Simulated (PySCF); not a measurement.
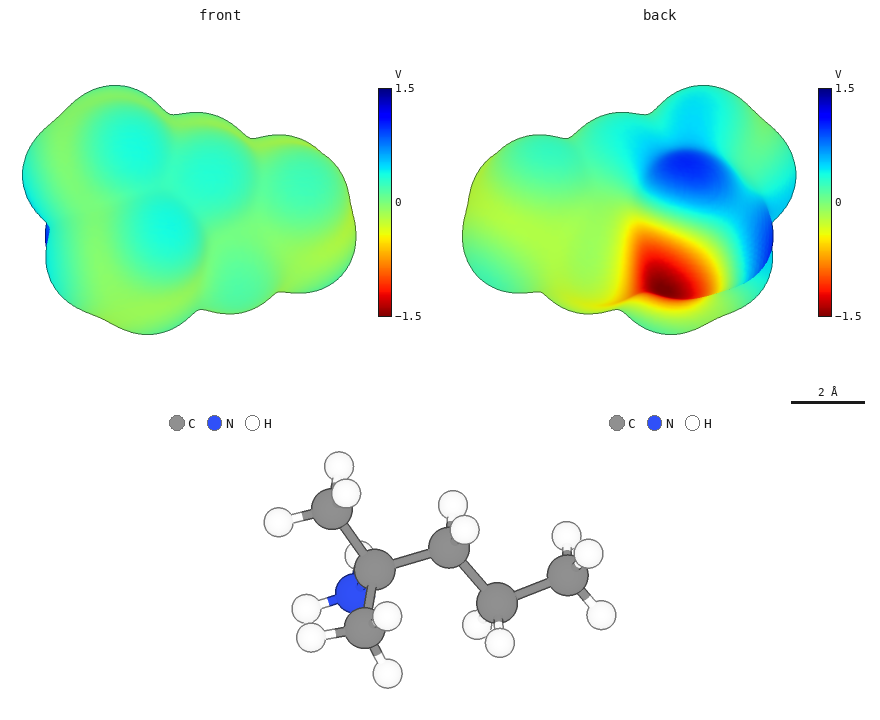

The picture shows: C6H15N (SMILES CCCC(C)(C)N). The electrostatic potential painted on the density surface at 0.001 e/bohr³, seen from the front and from behind; the colour scale runs from red (negative) to blue (positive). The bare structure is drawn below in the same view.

Geometry: GFN2-xTB.

The calculation used PBE0/pcSseg-1, SCF density, gas phase, non-relativistic (PySCF 2.14.0).

```xyz
22

C     2.9387    0.0255   -0.0490
C     1.5106   -0.4674    0.1521
C     0.5000    0.6573   -0.0594
C    -0.9640    0.1853   -0.0863
C    -1.3620   -0.4726    1.2371
C    -1.8690    1.4059   -0.3367
N    -1.0958   -0.8187   -1.1375
H     3.6478   -0.7855    0.1007
H     3.0717    0.4145   -1.0566
H     3.1727    0.8207    0.6564
H     1.4099   -0.8693    1.1610
H     1.2920   -1.2687   -0.5541
H     0.7179    1.1423   -1.0150
H     0.6170    1.4084    0.7245
H    -2.4344   -0.6566    1.2568
H    -1.1063    0.1698    2.0754
H    -0.8512   -1.4242    1.3457
H    -1.5909    1.9051   -1.2640
H    -2.9105    1.0967   -0.4124
H    -1.7815    2.1211    0.4774
H    -0.8735   -0.4130   -2.0405
H    -2.0496   -1.1614   -1.1764
```

**Where is the surface potential most negative and most positive?**

The most negative region (about −1.4 V, or −32 kcal/mol for a unit charge) lies over N7, the most positive (about +1.0 V, or +23 kcal/mol for a unit charge) over H21 and H22. N7 is a likely acceptor of a hydrogen bond.

**What dipole moment does the calculation give?**

Its dipole moment is 1.19 D.

A run of the PBE0/pcSseg-1 NMR shielding calculation behind this (22 atoms in its input) needed 22 s of wall time on one thread of AMD EPYC 9B45, with a peak memory of 0.86 GiB. The host was shared with other jobs.
